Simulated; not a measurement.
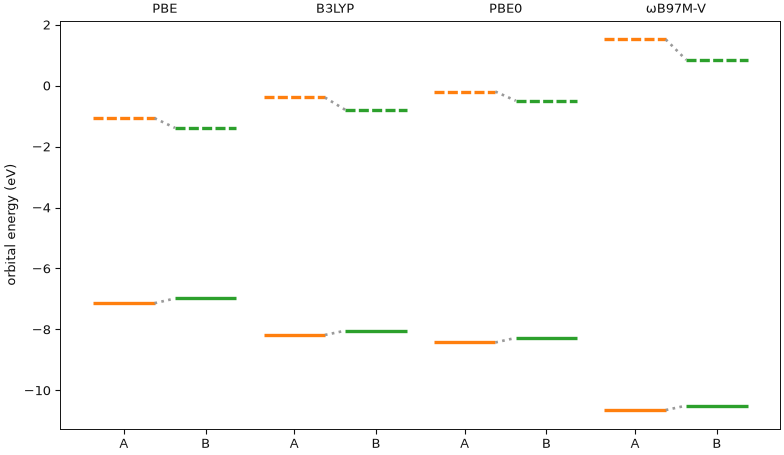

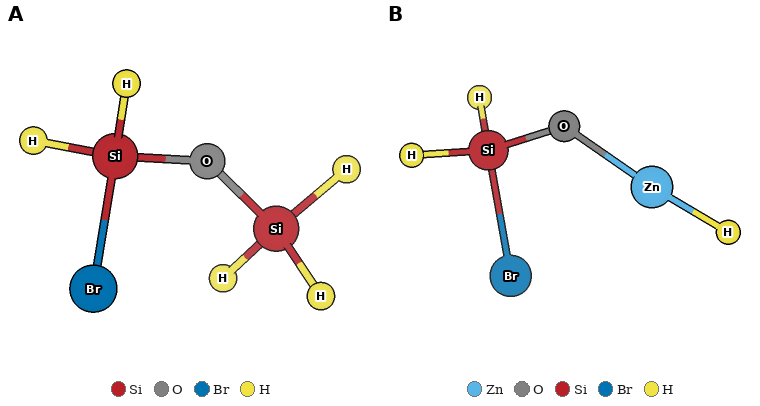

One change: A, Si₂H₅OBr (SMILES [SiH3]O[SiH2]Br), becomes B, ZnSiH₃OBr (SMILES [ZnH][O][SiH2]Br). SiH₃ on O is replaced by ZnH. HOMO (solid) and LUMO (dashed) computed in def2-TZVPP at PBE0-D4/def2-TZVP geometries, both minima by their frequencies, gas phase. Empty levels above zero depend strongly on the basis.

Q: What does the change do to HOMO and LUMO?

A: PBE: the HOMO rises by 0.16 eV, the LUMO falls by 0.32 eV, and the separation goes from 6.07 to 5.60 eV. B3LYP: the HOMO rises by 0.14 eV, the LUMO falls by 0.41 eV, and the separation goes from 7.79 to 7.24 eV. PBE0: the HOMO rises by 0.15 eV, the LUMO falls by 0.30 eV, and the separation goes from 8.23 to 7.78 eV. ωB97M-V: the HOMO rises by 0.15 eV, the LUMO falls by 0.67 eV, and the separation goes from 12.16 to 11.35 eV.

Q: Do the functionals agree on the effect?

A: They agree on the direction for both levels; the HOMO shift lies between 0.14 and 0.16 eV and the LUMO shift between −0.67 and −0.30 eV, while the separations themselves differ by up to 6.1 eV between functionals.

Caveats: one conformer of each flexible molecule.
